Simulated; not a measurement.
B6Pb2O11: several calculations on one system

### Relaxation

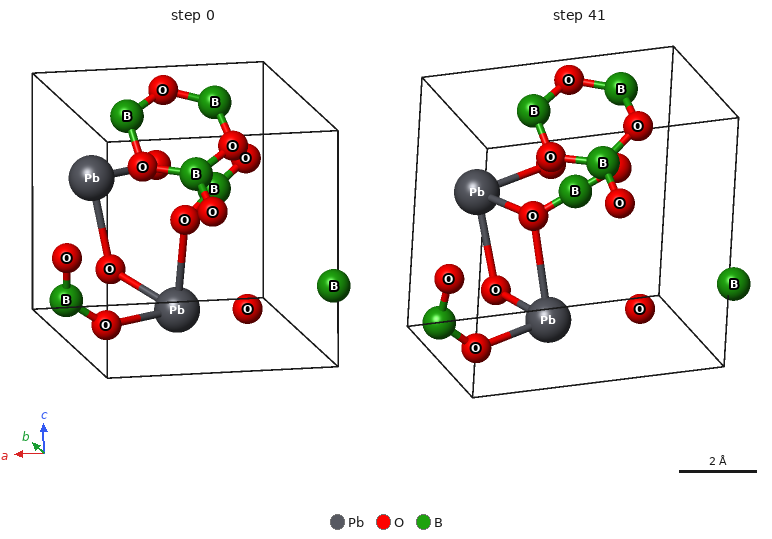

The structure of an amorphous cell of composition B$_{6}$Pb$_{2}$O$_{11}$ (coarse preliminary run) before (left) and after (right) a relaxation, at one scale.

Style: ball-and-stick. Shown: the cell of the calculation (origin shifted), from a free direction.

Case: the quenched liquid.

These are results of DFT PBE, scalar-relativistic, plane waves, PAW, not measurements.

Input file:
```yaml
crystal:
  lattice:
    - [6.33099, 0.007204, 0.151157]
    - [0.007204, 6.30101, 0.002716]
    - [0.151157, 0.002716, 6.452972]
  atoms:
    - { symbol: Pb, position: [0.9943607427, 0.5602781361, 0.5756040009] }
    - { symbol: Pb, position: [0.6728875364, 0.4089477452, 0.0464274039] }
    - { symbol: O, position: [0.2240361569, 0.8502895535, 0.8991347767] }
    - { symbol: O, position: [0.5525655413, 0.6706547795, 0.3446138211] }
    - { symbol: O, position: [0.5791940833, 0.1567665339, 0.4294755291] }
    - { symbol: O, position: [0.5268766004, 0.0426735189, 0.7850363107] }
    - { symbol: O, position: [0.9572983101, 0.0028058725, 0.1055058764] }
    - { symbol: O, position: [0.2440046318, 0.9818865658, 0.5533061837] }
    - { symbol: O, position: [0.9779322795, 0.3589391997, 0.2475225481] }
    - { symbol: O, position: [0.3464784934, 0.4959744545, 0.6464188791] }
    - { symbol: O, position: [0.8902976528, 0.6827444731, 0.9116693828] }
    - { symbol: O, position: [0.8108237346, 0.2629868046, 0.709070949] }
    - { symbol: O, position: [0.2797214429, 0.1450784706, 0.2276402273] }
    - { symbol: B, position: [0.3673622479, 0.0954482485, 0.4061542726] }
    - { symbol: B, position: [0.3319582281, 0.9572247853, 0.7481603767] }
    - { symbol: B, position: [0.4556117682, 0.5842488766, 0.4978417381] }
    - { symbol: B, position: [0.0120683391, 0.8434769506, 0.9757702868] }
    - { symbol: B, position: [0.6472163379, 0.1561559449, 0.6471639956] }
    - { symbol: B, position: [0.0690763801, 0.1771951514, 0.186006711] }
  symmetry: { detect: false }
basis:
  ecutwfc: 420
kpoints:
  mp_grid: { grid: [1, 1, 1], shift: [0.25, 0.25, 0.25] }
hamiltonian:
  xc: pbe
scf:
  occupations: { method: gaussian, width: 0.1 }
  lower_state_search: "off"
output:
  forces: true
  stress: true
  eigenvalues: true
relax:
  adjacent_minimum: "off"
  f_tol: 0.04
  max_steps: 70
  cell: { stress_tol: 0.3 }
```

Command:
```bash
dft run input.yaml --threads 2 --pin off --max-ram 5120MiB --backend cpu --events-out ev --progress --plain --runs-dir out
```

Question: What changed between the two?

Answer: The atom that moves furthest relative to the cell is O4 (1.29 Å along [3 −1 1]). Largest moves by element: O 1.29 Å, B 0.79 Å, Pb 0.46 Å. Cell: a 6.333 → 7.003 Å (+10.6 %), b 6.301 → 6.443 Å (+2.3 %), c 6.455 → 6.785 Å (+5.1 %), β 87.3° → 94.0°, γ 89.9° → 95.2°. Volume +18.2 %. Some distances before and after: Pb1–O4 3.304 → 2.392 Å, Pb1–O10 2.332 → 2.926 Å, Pb2–O4 2.620 → 2.775 Å, Pb1–O9 2.476 → 2.626 Å. New near contacts form: Pb1–O4 (3.30 → 2.39 Å). Among the angles between lasting bonds that change: Pb2–O9–B19 107.3° → 126.8°, O9–Pb1–O12 82.2° → 95.4°, Pb1–O9–B19 131.3° → 121.4°. The energy falls by 61.6 meV per atom in 31 accepted moves (41 points after the start). Largest force component left free by the constraints: 3 eV/Å at the start, 0.021 eV/Å at the end. Pressure: 3.41 GPa at the start and 0.07 GPa at the end. The line search rejected the trial steps at points 4, 6, 9, 15, 32, 37, 39 of the run, counted from 0. The SCF was repeated 3 times at an unchanged geometry on a basis and grid sized afresh for the cell, which shifted the energy by 7.1 meV per atom at most.

Limits of the set-up: the periodic images lie only 6.3 Å apart, so the values are limited by the cell's size.

### Dynamics

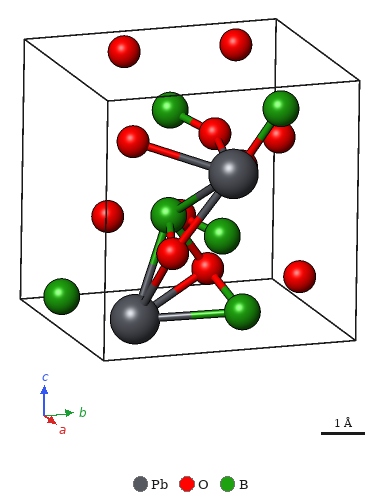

Starting frame of a dynamics run of an amorphous cell of composition B6Pb2O11 (19 atoms in the cell). Style: ball-and-stick. Shown: the simulation cell, slightly off an axis. Bonds to atoms that aren't drawn are left out.

All numbers below come from an electronic-structure code, DFT PBE, scalar-relativistic, plane waves, PAW.

Input file:
```yaml
crystal:
  lattice:
    - [6.33099, 0.007204, 0.151157]
    - [0.007204, 6.30101, 0.002716]
    - [0.151157, 0.002716, 6.452972]
  atoms:
    - { symbol: Pb, position: [0.9298213098, 0.5223455259, 0.6585036379] }
    - { symbol: Pb, position: [0.640085845, 0.2366986361, 0.0526179914] }
    - { symbol: O, position: [0.1870890426, 0.329266549, 0.9672786147] }
    - { symbol: O, position: [0.6065589954, 0.5545109833, 0.7337630266] }
    - { symbol: O, position: [0.2739786114, 0.2448498979, 0.3603082834] }
    - { symbol: O, position: [0.356069119, 0.7458527871, 0.5350457] }
    - { symbol: O, position: [0.1054634478, 0.5875426378, 0.2977642319] }
    - { symbol: O, position: [0.062236461, 0.9924837118, 0.5569244697] }
    - { symbol: O, position: [0.7873425308, 0.168927876, 0.7763793269] }
    - { symbol: O, position: [0.1300592093, 0.7922214705, 0.9437861819] }
    - { symbol: O, position: [0.5590166689, 0.5502466145, 0.2039702036] }
    - { symbol: O, position: [0.8358931892, 0.316821026, 0.345382735] }
    - { symbol: O, position: [0.4642901168, 0.9481899858, 0.1188773932] }
    - { symbol: B, position: [0.3020905164, 0.6923807276, 0.2562447208] }
    - { symbol: B, position: [0.4371646264, 0.872625964, 0.7646730738] }
    - { symbol: B, position: [0.390335723, 0.4476915082, 0.7813985511] }
    - { symbol: B, position: [0.825513128, 0.601164055, 0.0965961229] }
    - { symbol: B, position: [0.5985617567, 0.3787341819, 0.4310066537] }
    - { symbol: B, position: [0.0497370309, 0.1419762796, 0.0065854341] }
  symmetry: { detect: false }
basis:
  ecutwfc: 320
  xc_grid: 1
kpoints:
  mp_grid: { grid: [1, 1, 1], shift: [0.0, 0.0, 0.0] }
hamiltonian:
  xc: pbe
scf:
  occupations: { method: fermi_dirac, width: 0.293 }
  lower_state_search: "off"
  convergence: { dr2_threshold: 1.0e-05 }
output:
  forces: true
  stress: true
md:
  timestep: 1.5
  n_steps: 24
  ensemble: nvt_langevin
  friction: 0.03
  temperature: 3400.0
  initial_velocities: maxwell_boltzmann
  seed: 28796
```

Command:
```bash
dft run input.yaml --threads 2 --pin off --max-ram 5120MiB --backend cpu --events-out ev --progress --plain --runs-dir out
```

Predict how the run goes.

The mean temperature in the second half is 7052 K (standard deviation 1071 K). That is above the set 3400 K, because the structure releases potential energy faster than the thermostat removes it. The potential energy still changes at the end, so equilibrium isn't shown. The potential energy in the second half lies on average 865 meV per atom below the first frame. The mean pressure there is 7.0 GPa. Root-mean-square distances from the starting positions over the second half, with the common drift of all atoms taken out: B 0.67 Å, O 0.58 Å, Pb 0.22 Å. The run lasts only 36 fs, too short to tell vibration from diffusion. Bond changes: 5 B–O bonds form between 21 fs and 36 fs.

Along the run:

```json
{"time (fs)": "0.0", "potential energy (meV/atom)": "0.0", "T (K)": "3221", "p (GPa)": "-9.1"}
{"time (fs)": "3.0", "potential energy (meV/atom)": "-7.6", "T (K)": "2906", "p (GPa)": "-8.3"}
{"time (fs)": "6.0", "potential energy (meV/atom)": "-74.3", "T (K)": "3155", "p (GPa)": "-6.4"}
{"time (fs)": "9.0", "potential energy (meV/atom)": "-178.4", "T (K)": "3869", "p (GPa)": "-3.2"}
{"time (fs)": "12.0", "potential energy (meV/atom)": "-284.8", "T (K)": "4293", "p (GPa)": "1.6"}
{"time (fs)": "15.0", "potential energy (meV/atom)": "-379.1", "T (K)": "4496", "p (GPa)": "5.1"}
{"time (fs)": "18.0", "potential energy (meV/atom)": "-488.5", "T (K)": "5221", "p (GPa)": "6.7"}
{"time (fs)": "21.0", "potential energy (meV/atom)": "-606.5", "T (K)": "5770", "p (GPa)": "6.7"}
{"time (fs)": "24.0", "potential energy (meV/atom)": "-781.1", "T (K)": "6843", "p (GPa)": "5.3"}
{"time (fs)": "27.0", "potential energy (meV/atom)": "-947.6", "T (K)": "7819", "p (GPa)": "4.1"}
{"time (fs)": "30.0", "potential energy (meV/atom)": "-1047.7", "T (K)": "7916", "p (GPa)": "5.3"}
{"time (fs)": "33.0", "potential energy (meV/atom)": "-1078.4", "T (K)": "8534", "p (GPa)": "9.9"}
{"time (fs)": "36.0", "potential energy (meV/atom)": "-1052.9", "T (K)": "7091", "p (GPa)": "13.1"}
```

The paths of the atoms:

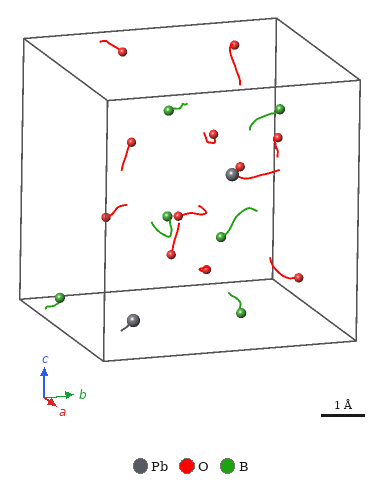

Limits of the set-up: the cutoff lies below the recommended one; the periodic images lie only 6.3 Å apart, so the values are limited by the cell's size.

### Dynamics

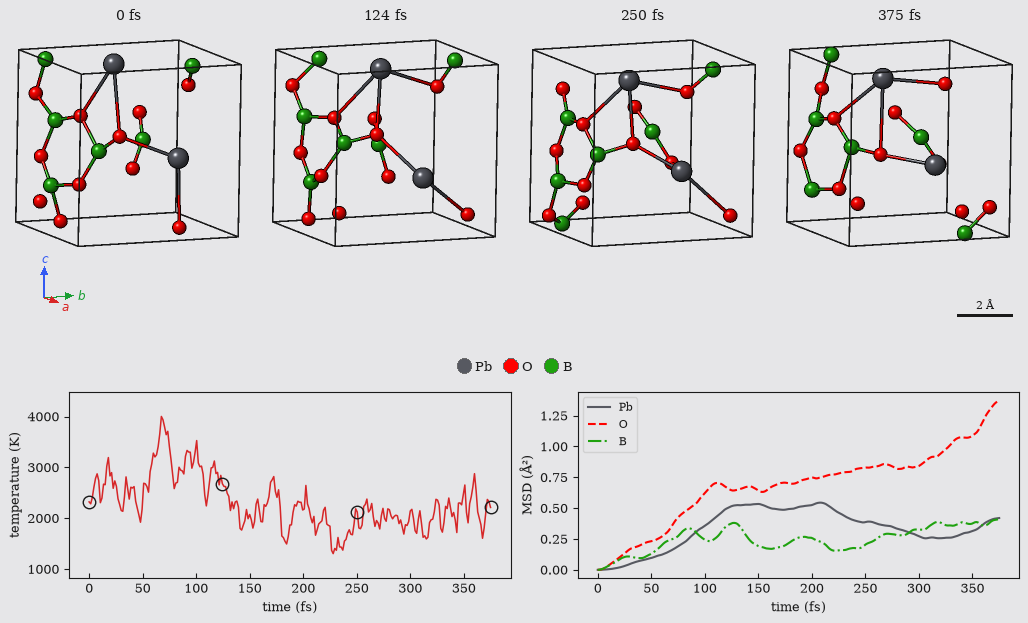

Molecular dynamics of an amorphous cell of composition B6Pb2O11 (19 atoms in the cell), 375 fs long. It starts from the last geometry of an earlier run, with fresh velocities. Frames and the history of the run. A ball-and-stick model of the simulation cell, seen slightly off an axis. Atoms that leave the cell re-enter on the other side. Bonds to atoms that aren't drawn are left out.

Theory: DFT PBE, scalar-relativistic, plane waves, PAW. Run with plane-wave cutoff 420 eV; k-point mesh 1 × 1 × 1; Fermi-Dirac smearing 0.211 eV; volume 0.96 times that of the reference cell; set temperature 2450 K; time step 1.5 fs.

What happens in this trajectory?

The mean temperature in the second half is 2002 K (standard deviation 291 K). The potential energy still changes at the end, so equilibrium isn't shown. The potential energy in the second half lies on average 127 meV per atom below the first frame. The mean pressure there is 4.6 GPa. Root-mean-square distances from the starting positions over the second half, with the common drift of all atoms taken out: O 0.95 Å, Pb 0.61 Å, B 0.54 Å. Against the typical shortest distance between atoms in the first frame, about 1.3 Å these are large excursions, but over 375 fs one can't yet tell strong vibration from the start of diffusion. 5 of the 19 free atoms end more than three quarters of that spacing from the start.

Limits of the set-up: the periodic images lie only 6.3 Å apart, so the values are limited by the cell's size.

Wall-clock times with 19 atoms in the input: PBE cell relaxation, 1.8 min; PBE dynamics run (2 runs), 17 s to 3.4 min each. They ran on 2 threads of Arm Neoverse V1. Each time covers all that its run computed. The hosts were shared, and the program was a development build.
